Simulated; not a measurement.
SiH3F: several calculations on one system

**1. Relaxation**

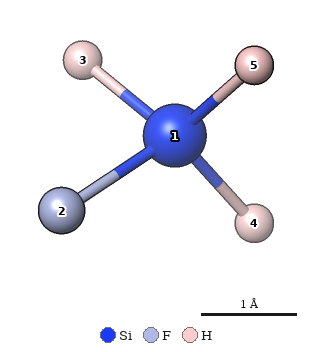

SiH$_{3}$F, before the relaxation. Style: ball-and-stick. Shown from a free direction.

The run was meant to prepare an end point of a later path (reaction) calculation, from a guessed geometry; whether the relaxed structure still is that end point isn't judged here.

The calculation used RKS PBE0-D4/def2-SVPD.

Input file:
```yaml
crystal:
  periodic: [false, false, false]
  atoms:
    - { symbol: Si, position_ang: [0.201483, 0.0, 0.077647] }
    - { symbol: F, position_ang: [0.485952, 0.0, 1.657748] }
    - { symbol: H, position_ang: [1.631077, 0.0, -0.185613] }
    - { symbol: H, position_ang: [-0.537706, 1.222703, -0.335041] }
    - { symbol: H, position_ang: [-0.537706, -1.222703, -0.335041] }
basis:
  gaussian: { orbitals: def2-SVPD }
hamiltonian:
  xc: pbe0
  dispersion: d4
relax:
  f_tol: 0.03
  max_steps: 50
output:
  orbitals: {}
```

Launched with:
```bash
dft run input.yaml --threads 1 --pin off --max-ram 2048MiB --backend cpu --events-out ev --progress --plain --runs-dir out
```

### Predict the outcome.

The largest move after the best rigid fit is that of H3, 0.21 Å. By element the largest moves are H 0.21 Å, F 0.20 Å, Si 0.06 Å. Among the contacts that change: Si1–F2 1.606 → 1.641 Å, Si1–H3 1.454 → 1.487 Å. Among the angles between lasting bonds that change: F2–Si1–H3 90.2° → 107.7°, H3–Si1–H4 116.0° → 111.2°, F2–Si1–H4 111.2° → 107.7°. After 3 geometry steps the energy has fallen by 0.277 eV. The largest force component goes from 1.9 to 0.016 eV/Å. Cost: 6.9 s on 1 thread of Arm Neoverse V1, with other jobs on the host, peak memory 0.12 GiB.

History of the run:

```json
{"step": "0", "E − E(0), eV": "0.0000", "largest force component, eV/Å": "1.8785"}
{"step": "1", "E − E(0), eV": "-0.2627", "largest force component, eV/Å": "0.2251"}
{"step": "2", "E − E(0), eV": "-0.2764", "largest force component, eV/Å": "0.1087"}
{"step": "3", "E − E(0), eV": "-0.2771", "largest force component, eV/Å": "0.0163"}
```

The structure at the end:

```xyz
5

Si    0.2461    0.0000    0.1192
F     0.3167    0.0000    1.7588
H     1.6418    0.0000   -0.3937
H    -0.4808    1.2268   -0.3023
H    -0.4808   -1.2268   -0.3023
```

After the run, drawn alike:

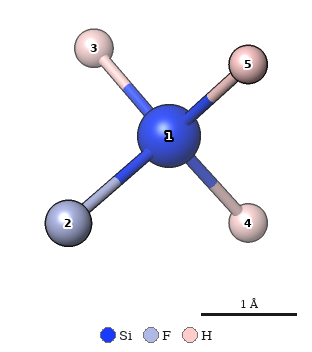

**2. Relaxation**

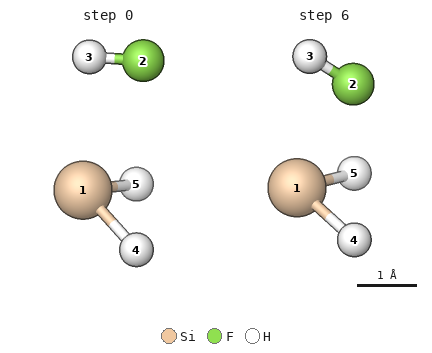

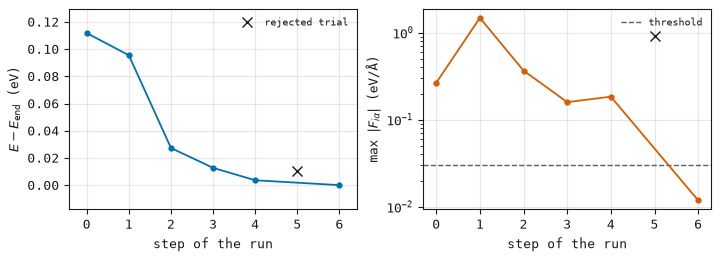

First and last geometry of a relaxation of SiH3F, with the history of the run. A ball-and-stick model, seen from a free direction.

The run was meant to prepare an end point of a later path (reaction) calculation, from a guessed geometry; whether the relaxed structure still is that end point isn't judged here.

Theory: RKS PBE0-D4/def2-SVPD. Settings: no spin polarisation; force threshold 0.03 eV/Å; at most 50 steps.

Q: What do the curves and the structures tell?

A: It converged. After 5 accepted moves (6 points after the start) the energy has fallen by 0.112 eV. Largest force component: 0.27 eV/Å at the start, 0.012 eV/Å at the end. The line search rejected the trial step at point 5 of the run, counted from 0. The atom that moves furthest after the best rigid fit is F2 (0.48 Å). Largest moves by element: F 0.48 Å, H 0.21 Å, Si 0.06 Å. Near-neighbour distances that change, for instance: Si1–F2 2.786 → 2.282 Å, Si1–H4 1.523 → 1.528 Å.

| step | E − E(0), eV | largest force component, eV/Å | note |
| --- | --- | --- | --- |
| 0 | 0.0000 | 0.2660 |  |
| 1 | -0.0163 | 1.4794 |  |
| 2 | -0.0845 | 0.3664 |  |
| 3 | -0.0990 | 0.1594 |  |
| 4 | -0.1082 | 0.1841 |  |
| 5 | -0.1016 | 0.9149 | rejected |
| 6 | -0.1118 | 0.0119 |  |

Limits of the set-up: the start holds two separate molecules, 2.7 Å apart at their closest, whose relative position is a soft coordinate.

**3. Path**

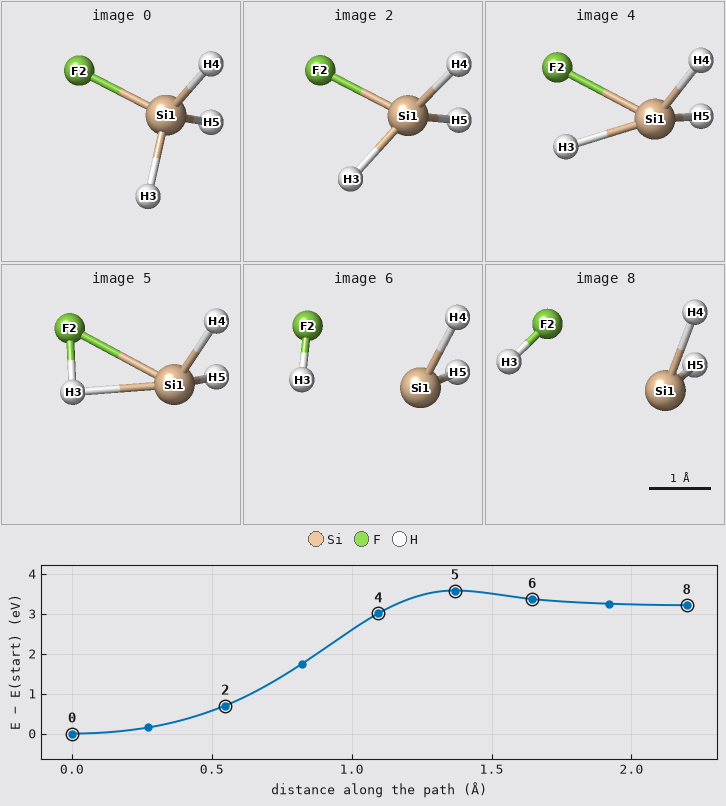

NEB run on SiH3F. Images are numbered from 0 (start) to 8 (end). The picture is a ball-and-stick view, seen from a free direction.

Method: RKS PBE0-D4/def2-SVPD. Settings: 7 movable images; climbing image; force threshold 0.03 eV/Å; iteration limit 60; starting path through a guess of the saddle point.

Describe the mechanism and the energy profile.

Answer. Breaking: Si1–F2 (1.64 → 2.00 at the top → 2.28 Å), Si1–H3 (1.49 → 1.68 at the top → 2.63 Å). Forming: F2–H3 (2.53 → 1.15 at the top → 0.93 Å). The energy climbs by 3.58 eV to image 5 and then falls by 0.37 eV, so the end point sits at +3.21 eV. The band converged in 7 iterations, with a climbing image at the top.

Cost: 68 s on 1 thread of Arm Neoverse V1, on a shared host, peak memory 0.12 GiB.
